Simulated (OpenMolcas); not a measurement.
# P2H2 (SMILES P=P): a chain of runs

We compute a single-point energy (UHF/STO-3G), then the energy (CASSCF(4,4)/STO-3G), then a single-point energy (CASPT2(4,4)/STO-3G), then a single-point energy (SC-NEVPT2(4,4)/STO-3G), then a single-point energy (MRCI(4,4)/STO-3G) of P2H2. 

The results are computed with OpenMolcas 26.06.

3 further runs of the same task are left out: 1 that didn't finish, 2 set aside as unsound or not needed.

**1. The molecule**

P2H2: 4 atoms, total charge 0, spin state singlet. As SMILES, `P=P`. The P2–H4 distance was set to 2.105 Å, away from the relaxed value. At this shape a bond of the SMILES string is far longer than usual.

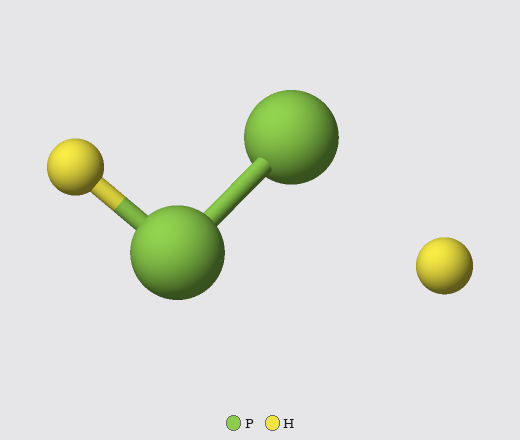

The structure, seen from a chosen angle (phosphorus green, hydrogen yellow).

**2. A single-point energy at UHF/STO-3G (run 1)**

Input file geom.xyz:

```xyz
4

P      0.506531    -1.035692     0.545956
P      0.555321     0.971478     0.369346
H      1.568161    -1.099632     1.460926
H     -1.037310     1.067660    -1.003410
```

Input file step1.inp:

```
&GATEWAY
BasLib=$CurrDir
Coord=geom.xyz
Basis=STO-3G
Group=NoSym
&SEWARD
&SCF
UHF
Scramble=0.25
PrOrbitals=1 1
```

The basis set STO-3G is read from a file made from the Basis Set Exchange's data (not shown).

Command:

```bash
$ export MOLCAS_MEM=1860
$ pymolcas step1.inp > step1.log
```

What it wrote:

```text
--- Start Module: gateway ---
[...]
--- Stop Module: gateway /rc=_RC_ALL_IS_WELL_ ---
--- Start Module: seward ---
[...]
      Basis functions           20
--- Stop Module: seward /rc=_RC_ALL_IS_WELL_ ---
--- Start Module: scf ---
[...]
       Convergence after  29 Iterations
[...]
::    Total SCF energy                               -674.8526531244
[...]
      Total spin, S                                     0.7828997868
[...]
      Total electronic charge=   32.000000
      Total            charge=   -0.000000
[...]
      Dipole Moment (debye):
      Origin of the operator (angstrom)=    0.5226   -0.0316    0.4504
                   X=  5.0550E-01               Y= -1.4513E-02               Z=  4.3395E-01           Total=  6.6638E-01
      Quadrupole Moment (debye*angstrom):
[...]
--- Stop Module: scf /rc=_RC_ALL_IS_WELL_ ---
[...]
```

It took 1.8 s on 1 thread of Arm Neoverse V2, shared host; peak memory 0.37 GiB.

**3. The energy at CASSCF(4,4)/STO-3G (run 2)**

geom.xyz is that of step 2.

Input file step2.inp:

```
>>> EXPORT MOLCAS_PRINT=2

&gateway
  baslib = $CurrDir
  coord = geom.xyz
  basis = STO-3G
  group = NoSym

&seward

&rasscf
  fileorb = $CurrDir/step1.UnaOrb
  spin = 1
  nactel = 4 0 0
  inactive = 14
  ras2 = 4
  orblisting = Nothing
```

The basis set STO-3G is read from a file made from the Basis Set Exchange's data (not shown).

Command:

```bash
$ export MOLCAS_MEM=1860
$ pymolcas step2.inp > step2.log
```

What it wrote:

```text
--- Start Module: gateway ---
[...]
--- Stop Module: gateway /rc=_RC_ALL_IS_WELL_ ---
--- Start Module: seward ---
[...]
      Basis functions           20
--- Stop Module: seward /rc=_RC_ALL_IS_WELL_ ---
--- Start Module: rasscf ---
[...]
      Number of active orbitals                  4
[...]
      Spin quantum number                      0.0
[...]
      Active orbitals                            4
[...]
      Number of CSFs                            20
[...]
      Number of root(s) required                 1
[...]
      Convergence after  8 iterations
[...]
      printout of CI-coefficients larger than  0.05 for root  1
      energy=    -674.905562
      conf/sym  1111     Coeff  Weight
             1  2200  -0.88214 0.77817
             6  2020   0.32425 0.10514
            10  udud   0.09280 0.00861
            14  0202   0.30671 0.09407
            20  0022  -0.11651 0.01357
      Natural orbitals and occupation numbers for root  1
      sym 1:   1.775641   1.753504   0.246451   0.224404
      ************************************************************************************************************************
      *                                                    Final results                                                     *
[...]
::    RASSCF root number  1 Total energy:   -674.90556249
[...]
      Total electronic charge=   32.000000
      Total            charge=   -0.000000
[...]
      Dipole Moment (debye):
      Origin of the operator (angstrom)=    0.5226   -0.0316    0.4504
                   X=  5.1889E-01               Y= -2.8636E-02               Z=  4.4696E-01           Total=  6.8545E-01
      Quadrupole Moment (debye*angstrom):
[...]
--- Stop Module: rasscf /rc=_RC_ALL_IS_WELL_ ---
[...]
```

It took 1.4 s on 1 thread of Arm Neoverse V2, shared host; peak memory 0.37 GiB.

**4. A single-point energy at CASPT2(4,4)/STO-3G (run 3)**

geom.xyz is that of step 3.

Input file step3.input:

```
* H2P2 CASPT2
>>> EXPORT MOLCAS_PRINT=2

&GATEWAY
  BasLib=$CurrDir
  Coord=geom.xyz
  Basis=STO-3G
  Group=NoSym

&SEWARD

&RASSCF
  FileOrb=$CurrDir/step2.RasOrb
  Spin=1
  Nactel=4 0 0
  Inactive=14
  Ras2=4
  OrbListing=Nothing

&CASPT2
  Imaginary=0.1
  Frozen=10
```

The basis set STO-3G is read from a file made from the Basis Set Exchange's data (not shown).

Command:

```bash
$ export MOLCAS_MEM=1860
$ pymolcas step3.input > step3.log
```

What it wrote:

```text
--- Start Module: gateway ---
[...]
--- Stop Module: gateway /rc=_RC_ALL_IS_WELL_ ---
[...]
      Basis functions           20
[...]
--- Start Module: rasscf ---
[...]
      Number of active orbitals                  4
[...]
      Spin quantum number                      0.0
[...]
      Active orbitals                            4
[...]
      Number of CSFs                            20
[...]
      Number of root(s) required                 1
[...]
      Convergence after  4 iterations
[...]
      printout of CI-coefficients larger than  0.05 for root  1
      energy=    -674.905562
      conf/sym  1111     Coeff  Weight
             1  2200  -0.88214 0.77817
             6  2020   0.32425 0.10514
            10  udud   0.09280 0.00861
            14  0202   0.30671 0.09407
            20  0022  -0.11651 0.01357
      Natural orbitals and occupation numbers for root  1
      sym 1:   1.775641   1.753504   0.246451   0.224404
      ************************************************************************************************************************
      *                                                    Final results                                                     *
[...]
::    RASSCF root number  1 Total energy:   -674.90556249
[...]
      Total electronic charge=   32.000000
      Total            charge=   -0.000000
[...]
      Dipole Moment (debye):
      Origin of the operator (angstrom)=    0.5226   -0.0316    0.4504
                   X=  5.1889E-01               Y= -2.8644E-02               Z=  4.4697E-01           Total=  6.8545E-01
      Quadrupole Moment (debye*angstrom):
[...]
--- Stop Module: rasscf /rc=_RC_ALL_IS_WELL_ ---
--- Start Module: caspt2 ---
[...]
 ###    WARNING: User changed nr of frozen orbitals.                         ###
 ###############################################################################
[...]
      E2 (Variational):          -0.0453055636
      Total energy:            -674.9508680508
[...]
      Reference weight:           0.97060
[...]
::    CASPT2 Root  1     Total energy:   -674.95086805
[...]
--- Stop Module: caspt2 /rc=_RC_ALL_IS_WELL_ ---
[...]
```

It took 1.4 s on 1 thread of Arm Neoverse V2, shared host; peak memory 0.37 GiB.

**5. The energy at SC-NEVPT2(4,4)/STO-3G (run 4)**

geom.xyz is that of step 4.

Input file step4.input:

```
* H2P2 NEVPT2

&GATEWAY
 BasLib
 $CurrDir
 Coord
 geom.xyz
 Basis
 STO-3G
 Group
 NoSym

&SEWARD

&RASSCF
 FileOrb
 $CurrDir/step2.RasOrb
 Spin
 1
 Nactel
 4 0 0
 Inactive
 14
 Ras2
 4
 OrbListing
 Nothing

&CASPT2
 SC-NEVPT2
 Frozen
 10
```

The basis set STO-3G is read from a file made from the Basis Set Exchange's data (not shown).

Command:

```bash
$ export MOLCAS_MEM=1860
$ pymolcas step4.input > step4.log
```

What it wrote:

```text
--- Start Module: gateway ---
[...]
--- Stop Module: gateway /rc=_RC_ALL_IS_WELL_ ---
[...]
      Basis functions           20
[...]
--- Start Module: rasscf ---
[...]
      Number of active orbitals                  4
[...]
      Spin quantum number                      0.0
[...]
      Active orbitals                            4
[...]
      Number of CSFs                            20
[...]
      Number of root(s) required                 1
[...]
      Convergence after  4 iterations
[...]
      printout of CI-coefficients larger than  0.05 for root  1
      energy=    -674.905562
      conf/sym  1111     Coeff  Weight
             1  2200  -0.88214 0.77817
             6  2020   0.32425 0.10514
            10  udud   0.09280 0.00861
            14  0202   0.30671 0.09407
            20  0022  -0.11651 0.01357
      Natural orbitals and occupation numbers for root  1
      sym 1:   1.775641   1.753504   0.246451   0.224404
      ************************************************************************************************************************
      *                                                    Final results                                                     *
[...]
::    RASSCF root number  1 Total energy:   -674.90556249
[...]
      Total electronic charge=   32.000000
      Total            charge=   -0.000000
[...]
      Dipole Moment (debye):
      Origin of the operator (angstrom)=    0.5226   -0.0316    0.4504
                   X=  5.1889E-01               Y= -2.8644E-02               Z=  4.4697E-01           Total=  6.8545E-01
      Quadrupole Moment (debye*angstrom):
[...]
--- Stop Module: rasscf /rc=_RC_ALL_IS_WELL_ ---
--- Start Module: caspt2 ---
[...]
 ###    WARNING: User changed nr of frozen orbitals.                         ###
 ###############################################################################
[...]
      E2 (Variational):          -0.0443438170
[...]
      E2 (Variational):          -0.0441945326
      Total energy:            -674.9497570197
[...]
      Reference weight:           0.97205
[...]
::    SC-NEVPT2 Root  1     Total energy:   -674.94975702
[...]
--- Stop Module: caspt2 /rc=_RC_ALL_IS_WELL_ ---
[...]
```

Wall time 1.4 s (1 thread of Arm Neoverse V2, shared host); peak memory 0.37 GiB.

**6. A single-point energy at MRCI(4,4)/STO-3G (run 5)**

geom.xyz is that of step 5.

Input file step5.inp:

```
&GATEWAY
 BasLib=$CurrDir
 Coord=geom.xyz
 Basis=STO-3G
 Group=NoSym

&SEWARD

&RASSCF
 FileOrb=$CurrDir/step2.RasOrb
 Spin=1
 Nactel=4 0 0
 Inactive=14
 Ras2=4
 OrbListing=Nothing

&MOTRA
 LumOrb
 Frozen=10

&GUGA
 Electrons=12
 Spin=1
 Inactive=4
 Active=4
 CIAll=1

&MRCI
 SDCI
```

The basis set STO-3G is read from a file made from the Basis Set Exchange's data (not shown).

Command:

```bash
$ export MOLCAS_MEM=1860
$ pymolcas step5.inp > step5.log
```

What it wrote:

```text
--- Start Module: gateway ---
[...]
--- Stop Module: gateway /rc=_RC_ALL_IS_WELL_ ---
[...]
      Basis functions           20
[...]
      Number of active orbitals                  4
[...]
      Spin quantum number                      0.0
[...]
      Active orbitals                            4
[...]
      Number of CSFs                            20
[...]
      Number of root(s) required                 1
[...]
      Convergence after  4 iterations
[...]
      printout of CI-coefficients larger than  0.05 for root  1
      energy=    -674.905562
      conf/sym  1111     Coeff  Weight
             1  2200  -0.88214 0.77817
             6  2020   0.32425 0.10514
            10  udud   0.09280 0.00861
            14  0202   0.30671 0.09407
            20  0022  -0.11651 0.01357
      Natural orbitals and occupation numbers for root  1
      sym 1:   1.775641   1.753504   0.246451   0.224404
      ************************************************************************************************************************
      *                                                    Final results                                                     *
[...]
::    RASSCF root number  1 Total energy:   -674.90556249
[...]
      Dipole Moment (debye):
      Origin of the operator (angstrom)=    0.5226   -0.0316    0.4504
                   X=  5.1889E-01               Y= -2.8644E-02               Z=  4.4697E-01           Total=  6.8545E-01
      Quadrupole Moment (debye*angstrom):
[...]
      *** WARNING: Default frozen orbitals is overwritten by user input.
      *** Default values:  10
[...]
--- Start Module: guga ---
[...]
--- Stop Module: guga /rc=_RC_ALL_IS_WELL_ ---
--- Start Module: mrci ---
[...]
       (But an ACPF correction will be computed)
       USE THE DEFAULT ACPF G-VALUE GFAC=  0.16666666666666666
[...]
                      CI ENERGY:  -674.96459260
[...]
                ACPF CORRECTION:    -0.00263657
[...]
      Total electronic charge=   32.000000
      Total            charge=   -0.000000
[...]
     ACPF CORRECTION:     -0.00263657
[...]
  CI State   1     Total energy:   -674.96459260     QDav:     -0.00319240     QACPF:     -0.00263657
[...]
--- Stop Module: mrci /rc=_RC_ALL_IS_WELL_ ---
[...]
```

Run time: 1.7 s. Hardware: 1 thread of Arm Neoverse V2, shared host; peak memory 0.37 GiB.

**7. What came out**

```
                                                    quantity          value
                             run 1, UHF/STO-3G: total energy  -674.85265 Eh
                            run 1, UHF/STO-3G: dipole moment         0.67 D
                              run 1, UHF/STO-3G: HOMO energy       -6.09 eV
                              run 1, UHF/STO-3G: LUMO energy        6.83 eV
                            run 1, UHF/STO-3G: HOMO–LUMO gap       12.92 eV
                                     run 1, UHF/STO-3G: ⟨S²⟩          1.396
                     run 2, CASSCF(4,4)/STO-3G: total energy  -674.90556 Eh
   run 2, CASSCF(4,4)/STO-3G: dipole moment (CASSCF density)         0.69 D
                     run 3, CASPT2(4,4)/STO-3G: total energy  -674.95087 Eh
   run 3, CASPT2(4,4)/STO-3G: dipole moment (CASSCF density)         0.69 D
                  run 4, SC-NEVPT2(4,4)/STO-3G: total energy  -674.94976 Eh
run 4, SC-NEVPT2(4,4)/STO-3G: dipole moment (CASSCF density)         0.69 D
                       run 5, MRCI(4,4)/STO-3G: total energy  -674.96459 Eh
     run 5, MRCI(4,4)/STO-3G: dipole moment (CASSCF density)         0.69 D
```

⟨S²⟩ (run 1, UHF/STO-3G) is 1.40 where a pure singlet has 0.00: the reference is spin-contaminated. Mulliken charges (run 1, UHF/STO-3G) run from -0.13 on H3 to +0.12 on P1. Mulliken charges (run 4, SC-NEVPT2(4,4)/STO-3G) of the CASSCF density run from -0.13 on H3 to +0.12 on P1.
